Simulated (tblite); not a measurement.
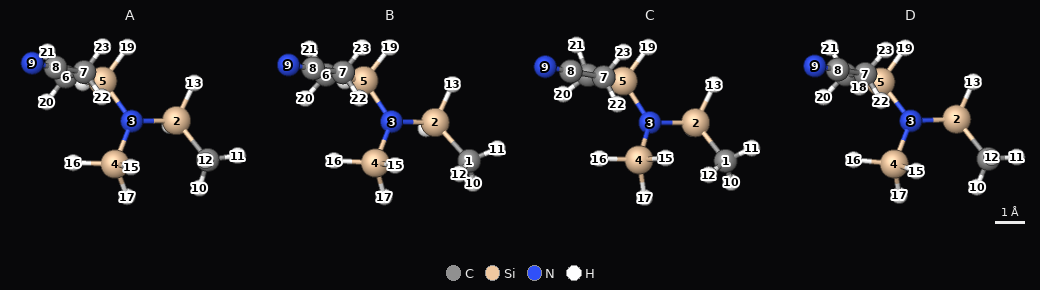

4 geometries from one relaxation of C4H14N2Si3, in shuffled order. A ball-and-stick model, seen from a free direction.

The calculation used tblite 0.8.0, GFN2-xTB geometry optimisation, gas phase. 

Question: Put them in the order of the run, from the start to the converged end.

Answer: C, B, A, D. They are steps 0, 67, 94, 175, at +55.8 kJ/mol, +4.50 kJ/mol, +2.13 kJ/mol relative to the last. After 175 geometry steps the energy has fallen by 55.8 kJ/mol. The atom that moves furthest after the best rigid fit is an H atom (1.09 Å). Largest moves by element: H 1.09 Å, N 0.38 Å, Si 0.29 Å, C 0.26 Å. Near-neighbour distances that change, for instance: C–Si 1.834 → 1.902 Å, C–Si 1.847 → 1.890 Å, C–C 1.479 → 1.439 Å, C–H 1.129 → 1.090 Å. Among the angles between lasting bonds that change: N–Si–C 117.6° → 111.1°, C–C–H 116.2° → 109.9°, H–C–H 113.5° → 107.6°. Among other motions, groups turn about C–Si by about 55°. Cost: 5.3 s on 1 thread of Intel(R) Xeon(R) Processor @ 2.70GHz, with other jobs on the host.
